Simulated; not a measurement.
## Molecular dynamics of CH₆OSSi₂ (part 1 of 3)

CH₆OSSi₂, computed with RKS PBE-D4/def2-SVP.

It belongs to a series of runs on one base structure; here: dynamics from the highest image of the converged band. Figures and captions count atoms from 1; the log counts them from 0 in places.

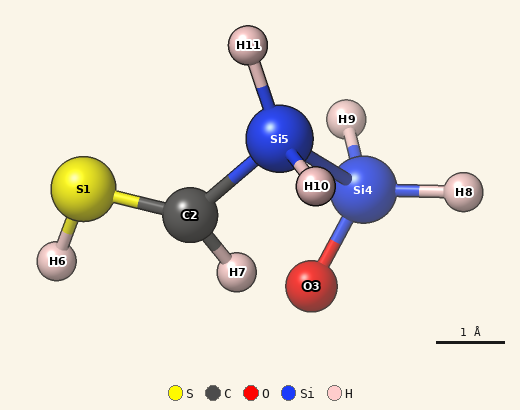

Figure 1. The input geometry (ball-and-stick view, seen at a tilt; atoms are numbered from 1 in the order of the input).

Key numbers:

| quantity | value |
| --- | --- |
| outcome | finished |
| mean temperature over the second half | 123 K |
| trajectory | 200 steps, 100 fs |
| ensemble | nve |
| temperature in the input | 100.0 K |
| time step | 0.5 fs |
| potential energy (last step) | −29743.3364 eV |
| mean-field energy (last step) | −29743.0126 eV |
| largest force (length of the vector) (last step) | 0.801 eV/Å |
| hardware | 2 threads of Arm Neoverse V1, 24 GiB of memory available, shared host |
| wall time | 8.2 min (CPU time 16 min) |
| peak memory | 0.16 GiB |

Notes:

So short a trajectory is not equilibrated.

The input:
```yaml
crystal:
  periodic: [false, false, false]
  atoms:
    - { symbol: S, position_ang: [-0.384968, 2.59111, -0.487941] }
    - { symbol: C, position_ang: [0.352447, 1.147728, -0.144387] }
    - { symbol: O, position_ang: [0.239613, -0.419225, 1.825052] }
    - { symbol: Si, position_ang: [-0.418343, -1.491318, 0.781022] }
    - { symbol: Si, position_ang: [0.403994, -0.375317, -1.233976] }
    - { symbol: H, position_ang: [-0.393284, 3.192861, 0.759582] }
    - { symbol: H, position_ang: [0.517221, 0.644952, 0.999882] }
    - { symbol: H, position_ang: [0.072516, -2.916596, 0.856101] }
    - { symbol: H, position_ang: [-1.924511, -1.520678, 0.640167] }
    - { symbol: H, position_ang: [1.868425, -0.691228, -1.40249] }
    - { symbol: H, position_ang: [-0.267708, -0.219288, -2.572612] }
basis:
  gaussian: { orbitals: def2-SVP }
hamiltonian:
  xc: pbe
  dispersion: d4
md:
  timestep: 0.5
  n_steps: 200
  ensemble: nve
  temperature: 100.0
  initial_velocities: maxwell_boltzmann
  seed: 6437
```

Launch command:
```bash
dft run input.yaml --threads 2 --pin off --max-ram 3072MiB --backend cpu --events-out ev --progress --plain --runs-dir out
```

Log:
```
Engine: dft, aarch64-unknown-linux-gnu
Functional definition: PBE
  parameter kappa = 0.804
  parameter beta = 0.06672455060314922
  exchange = pbe_x(kappa = kappa, mu = beta*pi^2/3)
  correlation = pbe_c(beta = beta)
1246 factors; their error is unknown
mean field evaluation 1: about -29727.7897 eV, gradient 7.9e1 eV
mean field evaluation 2: about -29456.2079 eV, gradient 2.3e2 eV
mean field evaluation 4: about -29706.6439 eV, gradient 1.1e2 eV
mean field evaluation 8: about -29743.0731 eV, gradient 9.6e-1 eV
mean field evaluation 16: about -29742.9833 eV, gradient 1.6e-3 eV
mean field -29742.98333832 eV, -1093.0344771650 hartree, gradient 4.4e-5 eV, S^2 0.000000; 1 other end points of the search recorded, 0 dependent functions left out
the calculation of the forces begins
reference -29742.98337558 eV, -1093.0344785343 hartree; 32, 32 occupied and 80, 80 virtual orbitals, 1246 factors
md step     0: t =     0.00 fs  T =   100.0 K  F+E_penalty+E_count = -29743.29295081 eV  E_kin = 0.116334 eV  conserved = -29743.17661681 eV  (44 SCF iters)
these checks for a lower state are left out or cut short: starts, cluster_reference, orbital_swaps, neighbouring_geometries, increment
1246 factors; their error is unknown
mean field evaluation 32: about -29742.9815 eV, gradient 2.7e-5 eV
mean field -29742.98153326 eV, -1093.0344108303 hartree, gradient 2.7e-5 eV, S^2 0.000000; 0 other end points of the search recorded, 0 dependent functions left out
the calculation of the forces begins
reference -29742.98157054 eV, -1093.0344122005 hartree; 32, 32 occupied and 80, 80 virtual orbitals, 1246 factors
md step     1: t =     0.50 fs  T =    98.5 K  F+E_penalty+E_count = -29743.29113784 eV  E_kin = 0.114541 eV  conserved = -29743.17659691 eV  (35 SCF iters)
[... from here on the SCF iterations and repeated set-up lines of each step are left out, up to the last step ...]
md step     2: t =     1.00 fs  T =    94.1 K  F+E_penalty+E_count = -29743.28599667 eV  E_kin = 0.109449 eV  conserved = -29743.17654733 eV  (35 SCF iters)
md step     3: t =     1.50 fs  T =    87.5 K  F+E_penalty+E_count = -29743.27829828 eV  E_kin = 0.101820 eV  conserved = -29743.17647845 eV  (35 SCF iters)
md step     4: t =     2.00 fs  T =    79.7 K  F+E_penalty+E_count = -29743.26912401 eV  E_kin = 0.092723 eV  conserved = -29743.17640102 eV  (34 SCF iters)
md step     5: t =     2.50 fs  T =    71.7 K  F+E_penalty+E_count = -29743.25969398 eV  E_kin = 0.083368 eV  conserved = -29743.17632636 eV  (35 SCF iters)
md step     6: t =     3.00 fs  T =    64.4 K  F+E_penalty+E_count = -29743.25119316 eV  E_kin = 0.074930 eV  conserved = -29743.17626357 eV  (35 SCF iters)
md step     7: t =     3.50 fs  T =    58.8 K  F+E_penalty+E_count = -29743.24462105 eV  E_kin = 0.068401 eV  conserved = -29743.17621992 eV  (35 SCF iters)
md step     8: t =     4.00 fs  T =    55.4 K  F+E_penalty+E_count = -29743.24067393 eV  E_kin = 0.064474 eV  conserved = -29743.17620014 eV  (34 SCF iters)
md step     9: t =     4.50 fs  T =    54.6 K  F+E_penalty+E_count = -29743.23966836 eV  E_kin = 0.063462 eV  conserved = -29743.17620635 eV  (35 SCF iters)
md step    10: t =     5.00 fs  T =    56.1 K  F+E_penalty+E_count = -29743.24150866 eV  E_kin = 0.065271 eV  conserved = -29743.17623767 eV  (34 SCF iters)
md step    11: t =     5.50 fs  T =    59.7 K  F+E_penalty+E_count = -29743.24570086 eV  E_kin = 0.069410 eV  conserved = -29743.17629065 eV  (34 SCF iters)
md step    12: t =     6.00 fs  T =    64.5 K  F+E_penalty+E_count = -29743.25141195 eV  E_kin = 0.075053 eV  conserved = -29743.17635922 eV  (34 SCF iters)
md step    13: t =     6.50 fs  T =    69.7 K  F+E_penalty+E_count = -29743.25757264 eV  E_kin = 0.081138 eV  conserved = -29743.17643447 eV  (34 SCF iters)
md step    14: t =     7.00 fs  T =    74.4 K  F+E_penalty+E_count = -29743.26301998 eV  E_kin = 0.086514 eV  conserved = -29743.17650621 eV  (34 SCF iters)
md step    15: t =     7.50 fs  T =    77.5 K  F+E_penalty+E_count = -29743.26666513 eV  E_kin = 0.090102 eV  conserved = -29743.17656283 eV  (34 SCF iters)
md step    16: t =     8.00 fs  T =    78.3 K  F+E_penalty+E_count = -29743.26767232 eV  E_kin = 0.091078 eV  conserved = -29743.17659417 eV  (34 SCF iters)
md step    17: t =     8.50 fs  T =    76.5 K  F+E_penalty+E_count = -29743.26561781 eV  E_kin = 0.089026 eV  conserved = -29743.17659176 eV  (34 SCF iters)
md step    18: t =     9.00 fs  T =    72.3 K  F+E_penalty+E_count = -29743.26060551 eV  E_kin = 0.084052 eV  conserved = -29743.17655386 eV  (34 SCF iters)
md step    19: t =     9.50 fs  T =    66.0 K  F+E_penalty+E_count = -29743.25329947 eV  E_kin = 0.076814 eV  conserved = -29743.17648545 eV  (34 SCF iters)
md step    20: t =    10.00 fs  T =    58.8 K  F+E_penalty+E_count = -29743.24485334 eV  E_kin = 0.068458 eV  conserved = -29743.17639580 eV  (34 SCF iters)
md step    21: t =    10.50 fs  T =    52.0 K  F+E_penalty+E_count = -29743.23673867 eV  E_kin = 0.060437 eV  conserved = -29743.17630158 eV  (34 SCF iters)
md step    22: t =    11.00 fs  T =    46.6 K  F+E_penalty+E_count = -29743.23047691 eV  E_kin = 0.054254 eV  conserved = -29743.17622306 eV  (34 SCF iters)
md step    23: t =    11.50 fs  T =    44.0 K  F+E_penalty+E_count = -29743.22732378 eV  E_kin = 0.051144 eV  conserved = -29743.17617934 eV  (34 SCF iters)
md step    24: t =    12.00 fs  T =    44.5 K  F+E_penalty+E_count = -29743.22797379 eV  E_kin = 0.051791 eV  conserved = -29743.17618302 eV  (34 SCF iters)
md step    25: t =    12.50 fs  T =    48.2 K  F+E_penalty+E_count = -29743.23236525 eV  E_kin = 0.056129 eV  conserved = -29743.17623656 eV  (70 SCF iters)
md step    26: t =    13.00 fs  T =    54.4 K  F+E_penalty+E_count = -29743.23965087 eV  E_kin = 0.063321 eV  conserved = -29743.17632973 eV  (34 SCF iters)
md step    27: t =    13.50 fs  T =    61.8 K  F+E_penalty+E_count = -29743.24836220 eV  E_kin = 0.071921 eV  conserved = -29743.17644161 eV  (34 SCF iters)
md step    28: t =    14.00 fs  T =    68.9 K  F+E_penalty+E_count = -29743.25673391 eV  E_kin = 0.080187 eV  conserved = -29743.17654711 eV  (34 SCF iters)
md step    29: t =    14.50 fs  T =    74.3 K  F+E_penalty+E_count = -29743.26309784 eV  E_kin = 0.086475 eV  conserved = -29743.17662313 eV  (34 SCF iters)
md step    30: t =    15.00 fs  T =    77.0 K  F+E_penalty+E_count = -29743.26624180 eV  E_kin = 0.089586 eV  conserved = -29743.17665535 eV  (34 SCF iters)
md step    31: t =    15.50 fs  T =    76.5 K  F+E_penalty+E_count = -29743.26564101 eV  E_kin = 0.089000 eV  conserved = -29743.17664071 eV  (34 SCF iters)
md step    32: t =    16.00 fs  T =    73.0 K  F+E_penalty+E_count = -29743.26151987 eV  E_kin = 0.084935 eV  conserved = -29743.17658450 eV  (34 SCF iters)
md step    33: t =    16.50 fs  T =    67.3 K  F+E_penalty+E_count = -29743.25475885 eV  E_kin = 0.078259 eV  conserved = -29743.17649956 eV  (34 SCF iters)
md step    34: t =    17.00 fs  T =    60.4 K  F+E_penalty+E_count = -29743.24668440 eV  E_kin = 0.070281 eV  conserved = -29743.17640370 eV  (34 SCF iters)
md step    35: t =    17.50 fs  T =    53.7 K  F+E_penalty+E_count = -29743.23879727 eV  E_kin = 0.062482 eV  conserved = -29743.17631477 eV  (34 SCF iters)
md step    36: t =    18.00 fs  T =    48.4 K  F+E_penalty+E_count = -29743.23249619 eV  E_kin = 0.056249 eV  conserved = -29743.17624731 eV  (34 SCF iters)
md step    37: t =    18.50 fs  T =    45.2 K  F+E_penalty+E_count = -29743.22884086 eV  E_kin = 0.052628 eV  conserved = -29743.17621261 eV  (34 SCF iters)
md step    38: t =    19.00 fs  T =    44.8 K  F+E_penalty+E_count = -29743.22837837 eV  E_kin = 0.052162 eV  conserved = -29743.17621591 eV  (34 SCF iters)
md step    39: t =    19.50 fs  T =    47.1 K  F+E_penalty+E_count = -29743.23105972 eV  E_kin = 0.054804 eV  conserved = -29743.17625612 eV  (34 SCF iters)
md step    40: t =    20.00 fs  T =    51.5 K  F+E_penalty+E_count = -29743.23625794 eV  E_kin = 0.059932 eV  conserved = -29743.17632567 eV  (34 SCF iters)
md step    41: t =    20.50 fs  T =    57.1 K  F+E_penalty+E_count = -29743.24289393 eV  E_kin = 0.066484 eV  conserved = -29743.17641034 eV  (34 SCF iters)
md step    42: t =    21.00 fs  T =    62.9 K  F+E_penalty+E_count = -29743.24966525 eV  E_kin = 0.073174 eV  conserved = -29743.17649094 eV  (34 SCF iters)
md step    43: t =    21.50 fs  T =    67.7 K  F+E_penalty+E_count = -29743.25534915 eV  E_kin = 0.078802 eV  conserved = -29743.17654681 eV  (34 SCF iters)
md step    44: t =    22.00 fs  T =    71.0 K  F+E_penalty+E_count = -29743.25912131 eV  E_kin = 0.082559 eV  conserved = -29743.17656209 eV  (34 SCF iters)
md step    45: t =    22.50 fs  T =    72.4 K  F+E_penalty+E_count = -29743.26079745 eV  E_kin = 0.084266 eV  conserved = -29743.17653148 eV  (34 SCF iters)
md step    46: t =    23.00 fs  T =    72.6 K  F+E_penalty+E_count = -29743.26089990 eV  E_kin = 0.084434 eV  conserved = -29743.17646632 eV  (34 SCF iters)
md step    47: t =    23.50 fs  T =    72.3 K  F+E_penalty+E_count = -29743.26047700 eV  E_kin = 0.084085 eV  conserved = -29743.17639176 eV  (34 SCF iters)
md step    48: t =    24.00 fs  T =    72.5 K  F+E_penalty+E_count = -29743.26070547 eV  E_kin = 0.084367 eV  conserved = -29743.17633823 eV  (34 SCF iters)
md step    49: t =    24.50 fs  T =    74.0 K  F+E_penalty+E_count = -29743.26241636 eV  E_kin = 0.086087 eV  conserved = -29743.17632972 eV  (34 SCF iters)
md step    50: t =    25.00 fs  T =    76.8 K  F+E_penalty+E_count = -29743.26574729 eV  E_kin = 0.089378 eV  conserved = -29743.17636904 eV  (34 SCF iters)
md step    51: t =    25.50 fs  T =    80.5 K  F+E_penalty+E_count = -29743.27009940 eV  E_kin = 0.093661 eV  conserved = -29743.17643820 eV  (34 SCF iters)
md step    52: t =    26.00 fs  T =    84.2 K  F+E_penalty+E_count = -29743.27441028 eV  E_kin = 0.097903 eV  conserved = -29743.17650694 eV  (34 SCF iters)
md step    53: t =    26.50 fs  T =    86.9 K  F+E_penalty+E_count = -29743.27760599 eV  E_kin = 0.101057 eV  conserved = -29743.17654853 eV  (34 SCF iters)
md step    54: t =    27.00 fs  T =    88.1 K  F+E_penalty+E_count = -29743.27901300 eV  E_kin = 0.102463 eV  conserved = -29743.17654987 eV  (34 SCF iters)
md step    55: t =    27.50 fs  T =    87.7 K  F+E_penalty+E_count = -29743.27856908 eV  E_kin = 0.102055 eV  conserved = -29743.17651421 eV  (34 SCF iters)
md step    56: t =    28.00 fs  T =    86.2 K  F+E_penalty+E_count = -29743.27678819 eV  E_kin = 0.100332 eV  conserved = -29743.17645587 eV  (34 SCF iters)
md step    57: t =    28.50 fs  T =    84.4 K  F+E_penalty+E_count = -29743.27454673 eV  E_kin = 0.098153 eV  conserved = -29743.17639349 eV  (34 SCF iters)
md step    58: t =    29.00 fs  T =    82.9 K  F+E_penalty+E_count = -29743.27280053 eV  E_kin = 0.096458 eV  conserved = -29743.17634295 eV  (34 SCF iters)
md step    59: t =    29.50 fs  T =    82.5 K  F+E_penalty+E_count = -29743.27233520 eV  E_kin = 0.096021 eV  conserved = -29743.17631409 eV  (34 SCF iters)
md step    60: t =    30.00 fs  T =    83.6 K  F+E_penalty+E_count = -29743.27360499 eV  E_kin = 0.097295 eV  conserved = -29743.17631023 eV  (34 SCF iters)
md step    61: t =    30.50 fs  T =    86.3 K  F+E_penalty+E_count = -29743.27667113 eV  E_kin = 0.100341 eV  conserved = -29743.17632989 eV  (34 SCF iters)
md step    62: t =    31.00 fs  T =    90.1 K  F+E_penalty+E_count = -29743.28121963 eV  E_kin = 0.104851 eV  conserved = -29743.17636891 eV  (34 SCF iters)
md step    63: t =    31.50 fs  T =    94.7 K  F+E_penalty+E_count = -29743.28662901 eV  E_kin = 0.110208 eV  conserved = -29743.17642131 eV  (34 SCF iters)
md step    64: t =    32.00 fs  T =    99.4 K  F+E_penalty+E_count = -29743.29206613 eV  E_kin = 0.115587 eV  conserved = -29743.17647918 eV  (34 SCF iters)
md step    65: t =    32.50 fs  T =   103.2 K  F+E_penalty+E_count = -29743.29660422 eV  E_kin = 0.120070 eV  conserved = -29743.17653465 eV  (34 SCF iters)
md step    66: t =    33.00 fs  T =   105.5 K  F+E_penalty+E_count = -29743.29935952 eV  E_kin = 0.122781 eV  conserved = -29743.17657815 eV  (34 SCF iters)
md step    67: t =    33.50 fs  T =   105.8 K  F+E_penalty+E_count = -29743.29965511 eV  E_kin = 0.123057 eV  conserved = -29743.17659835 eV  (70 SCF iters)
md step    68: t =    34.00 fs  T =   103.7 K  F+E_penalty+E_count = -29743.29720248 eV  E_kin = 0.120618 eV  conserved = -29743.17658406 eV  (34 SCF iters)
md step    69: t =    34.50 fs  T =    99.5 K  F+E_penalty+E_count = -29743.29226668 eV  E_kin = 0.115736 eV  conserved = -29743.17653026 eV  (34 SCF iters)
md step    70: t =    35.00 fs  T =    94.0 K  F+E_penalty+E_count = -29743.28574408 eV  E_kin = 0.109304 eV  conserved = -29743.17644031 eV  (34 SCF iters)
md step    71: t =    35.50 fs  T =    88.3 K  F+E_penalty+E_count = -29743.27908798 eV  E_kin = 0.102756 eV  conserved = -29743.17633178 eV  (34 SCF iters)
md step    72: t =    36.00 fs  T =    84.1 K  F+E_penalty+E_count = -29743.27402844 eV  E_kin = 0.097796 eV  conserved = -29743.17623237 eV  (34 SCF iters)
md step    73: t =    36.50 fs  T =    82.5 K  F+E_penalty+E_count = -29743.27213019 eV  E_kin = 0.095957 eV  conserved = -29743.17617336 eV  (34 SCF iters)
md step    74: t =    37.00 fs  T =    84.4 K  F+E_penalty+E_count = -29743.27431241 eV  E_kin = 0.098136 eV  conserved = -29743.17617659 eV  (34 SCF iters)
md step    75: t =    37.50 fs  T =    89.6 K  F+E_penalty+E_count = -29743.28051632 eV  E_kin = 0.104271 eV  conserved = -29743.17624495 eV  (34 SCF iters)
md step    76: t =    38.00 fs  T =    97.4 K  F+E_penalty+E_count = -29743.28966292 eV  E_kin = 0.113302 eV  conserved = -29743.17636078 eV  (34 SCF iters)
md step    77: t =    38.50 fs  T =   106.1 K  F+E_penalty+E_count = -29743.29992539 eV  E_kin = 0.123432 eV  conserved = -29743.17649304 eV  (34 SCF iters)
md step    78: t =    39.00 fs  T =   114.0 K  F+E_penalty+E_count = -29743.30921011 eV  E_kin = 0.132601 eV  conserved = -29743.17660909 eV  (34 SCF iters)
md step    79: t =    39.50 fs  T =   119.5 K  F+E_penalty+E_count = -29743.31567146 eV  E_kin = 0.138989 eV  conserved = -29743.17668242 eV  (34 SCF iters)
md step    80: t =    40.00 fs  T =   121.6 K  F+E_penalty+E_count = -29743.31811764 eV  E_kin = 0.141415 eV  conserved = -29743.17670241 eV  (33 SCF iters)
md step    81: t =    40.50 fs  T =   119.9 K  F+E_penalty+E_count = -29743.31620866 eV  E_kin = 0.139540 eV  conserved = -29743.17666853 eV  (34 SCF iters)
md step    82: t =    41.00 fs  T =   115.1 K  F+E_penalty+E_count = -29743.31046012 eV  E_kin = 0.133869 eV  conserved = -29743.17659073 eV  (33 SCF iters)
md step    83: t =    41.50 fs  T =   108.0 K  F+E_penalty+E_count = -29743.30208212 eV  E_kin = 0.125595 eV  conserved = -29743.17648666 eV  (34 SCF iters)
md step    84: t =    42.00 fs  T =   100.0 K  F+E_penalty+E_count = -29743.29270960 eV  E_kin = 0.116333 eV  conserved = -29743.17637657 eV  (34 SCF iters)
md step    85: t =    42.50 fs  T =    92.7 K  F+E_penalty+E_count = -29743.28408320 eV  E_kin = 0.107803 eV  conserved = -29743.17628008 eV  (34 SCF iters)
md step    86: t =    43.00 fs  T =    87.3 K  F+E_penalty+E_count = -29743.27772916 eV  E_kin = 0.101514 eV  conserved = -29743.17621485 eV  (34 SCF iters)
md step    87: t =    43.50 fs  T =    84.7 K  F+E_penalty+E_count = -29743.27467843 eV  E_kin = 0.098485 eV  conserved = -29743.17619354 eV  (34 SCF iters)
md step    88: t =    44.00 fs  T =    85.1 K  F+E_penalty+E_count = -29743.27526860 eV  E_kin = 0.099047 eV  conserved = -29743.17622136 eV  (34 SCF iters)
md step    89: t =    44.50 fs  T =    88.3 K  F+E_penalty+E_count = -29743.27906822 eV  E_kin = 0.102774 eV  conserved = -29743.17629373 eV  (34 SCF iters)
md step    90: t =    45.00 fs  T =    93.3 K  F+E_penalty+E_count = -29743.28495641 eV  E_kin = 0.108561 eV  conserved = -29743.17639553 eV  (34 SCF iters)
md step    91: t =    45.50 fs  T =    98.7 K  F+E_penalty+E_count = -29743.29136921 eV  E_kin = 0.114867 eV  conserved = -29743.17650210 eV  (34 SCF iters)
md step    92: t =    46.00 fs  T =   103.2 K  F+E_penalty+E_count = -29743.29668740 eV  E_kin = 0.120103 eV  conserved = -29743.17658438 eV  (34 SCF iters)
md step    93: t =    46.50 fs  T =   105.8 K  F+E_penalty+E_count = -29743.29968410 eV  E_kin = 0.123065 eV  conserved = -29743.17661868 eV  (34 SCF iters)
md step    94: t =    47.00 fs  T =   106.0 K  F+E_penalty+E_count = -29743.29989095 eV  E_kin = 0.123297 eV  conserved = -29743.17659409 eV  (34 SCF iters)
md step    95: t =    47.50 fs  T =   104.2 K  F+E_penalty+E_count = -29743.29773851 eV  E_kin = 0.121214 eV  conserved = -29743.17652413 eV  (34 SCF iters)
md step    96: t =    48.00 fs  T =   101.4 K  F+E_penalty+E_count = -29743.29435656 eV  E_kin = 0.117918 eV  conserved = -29743.17643812 eV  (33 SCF iters)
md step    97: t =    48.50 fs  T =    98.6 K  F+E_penalty+E_count = -29743.29110353 eV  E_kin = 0.114731 eV  conserved = -29743.17637209 eV  (34 SCF iters)
md step    98: t =    49.00 fs  T =    96.8 K  F+E_penalty+E_count = -29743.28901791 eV  E_kin = 0.112669 eV  conserved = -29743.17634922 eV  (35 SCF iters)
md step    99: t =    49.50 fs  T =    96.4 K  F+E_penalty+E_count = -29743.28846938 eV  E_kin = 0.112101 eV  conserved = -29743.17636872 eV  (34 SCF iters)
md step   100: t =    50.00 fs  T =    96.9 K  F+E_penalty+E_count = -29743.28916813 eV  E_kin = 0.112759 eV  conserved = -29743.17640944 eV  (34 SCF iters)
md step   101: t =    50.50 fs  T =    98.0 K  F+E_penalty+E_count = -29743.29047729 eV  E_kin = 0.114031 eV  conserved = -29743.17644581 eV  (34 SCF iters)
md step   102: t =    51.00 fs  T =    99.2 K  F+E_penalty+E_count = -29743.29180895 eV  E_kin = 0.115348 eV  conserved = -29743.17646056 eV  (34 SCF iters)
md step   103: t =    51.50 fs  T =   100.1 K  F+E_penalty+E_count = -29743.29289472 eV  E_kin = 0.116444 eV  conserved = -29743.17645085 eV  (34 SCF iters)
```
